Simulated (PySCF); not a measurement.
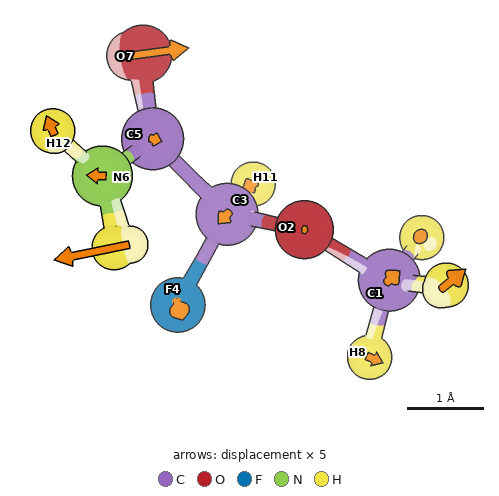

A relaxation of C3H6FNO2. The starting structure is drawn faded, the final one solid; orange arrows show the displacements, magnified 5 times. The two geometries are superimposed by the best rigid fit.

Style: ball-and-stick. Shown from a free direction.

The start comes from GFN2-xTB. Its atoms were then displaced at random by about 0.01 Å.

Computed with PBE0-D3(BJ)/def2-SVP geometry optimisation, gas phase in PySCF 2.14.0, density-fitted response routines. 

What did the optimiser do to the structure, and how much energy did it gain?

Answer. An H atom moves most after the best rigid fit: 0.21 Å. By element the largest moves are H 0.21 Å, O 0.16 Å, F 0.09 Å, C 0.06 Å, N 0.06 Å. Some distances before and after: C–H 1.067 → 1.102 Å, C–C 1.560 → 1.530 Å, C–H 1.134 → 1.105 Å, C–N 1.327 → 1.349 Å. Among the angles between lasting bonds that change: F–C–C 106.0° → 109.5°, O–C–H 115.2° → 112.9°, F–C–H 105.3° → 107.5°. Over 5 geometry steps the energy falls by 2.14 kcal/mol.

Time and hardware: the PBE0-D3(BJ)/def2-SVP geometry optimisation behind this (13 atoms in its input) needed 57 s on one thread of Arm Neoverse N1, with a peak memory of 0.49 GiB. The host was shared with other jobs, which can slow a run.
